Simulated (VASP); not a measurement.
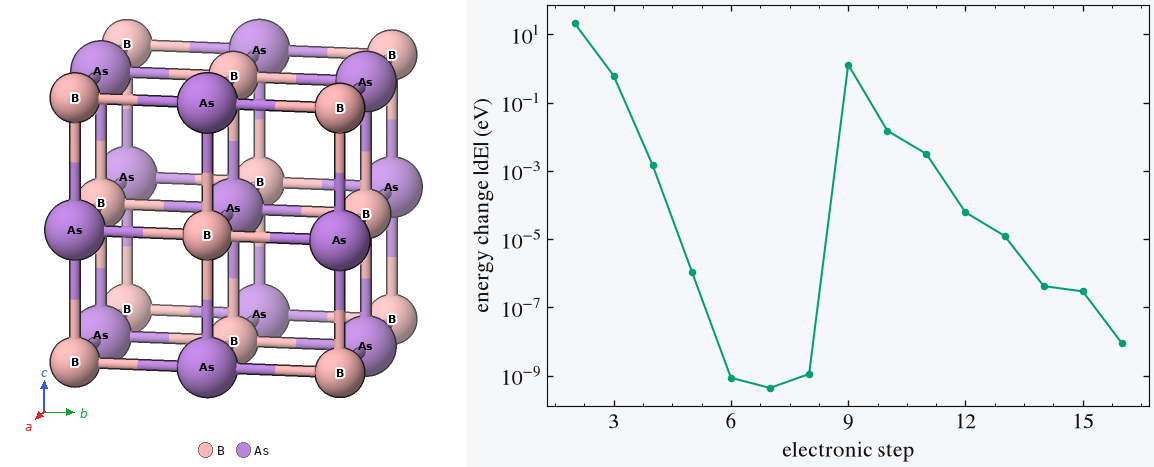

Beside the plot: the structure in its conventional cell.

The plot shows the electronic steps of a calculation: energy change |dE|.

BAs (2 atoms in the cell), run with VASP.

INCAR
```
ENCUT = 520.000000
SIGMA = 0.020000
EDIFF = 1.00e-07
ALGO = Normal
METAGGA = R2SCAN
PREC = Accurate
IBRION = -1
ISIF = 2
ISMEAR = -1
NBANDS = 11
NELM = 120
NSW = 0
LASPH = .TRUE.
LCHARG = .FALSE.
LWAVE = .FALSE.
LREAL = .FALSE.
NELMDL = -8
```

KPOINTS
```
KPOINTS created by Atomic Simulation Environment
0
Gamma
10 10 10
0 0 0
```

POSCAR
```
B  As
 1.0000000000000000
     0.0000000000000000    2.3052873174999999    2.3052873174999999
     2.3052873174999999    0.0000000000000000    2.3052873174999999
     2.3052873174999999    2.3052873174999999    0.0000000000000000
 B   As
   1   1
Cartesian
  0.0000000000000000  0.0000000000000000  0.0000000000000000
  2.3052873174999999  2.3052873174999999  2.3052873174999999
```

Q: How did this run end?

A: It converged, after 16 steps. The energy change falls unevenly and jumps up by a factor of two or more twice on the way down, most sharply at step 9 (by about 9 orders of magnitude). The jump at step 9 comes where the charge density, held fixed for the first 8 steps, starts to be updated.

Q: Read the energy change at the first and at the last step drawn.

A: It starts near 20 and ends near 9 × 10⁻⁹ eV.

Time and hardware: the VASP run behind this (2 atoms in its input) took 31 s on one MPI rank of Intel Xeon Platinum 8488C. Command: `mpirun -np 1 vasp_std`. The host was shared with other jobs, which can slow a run.
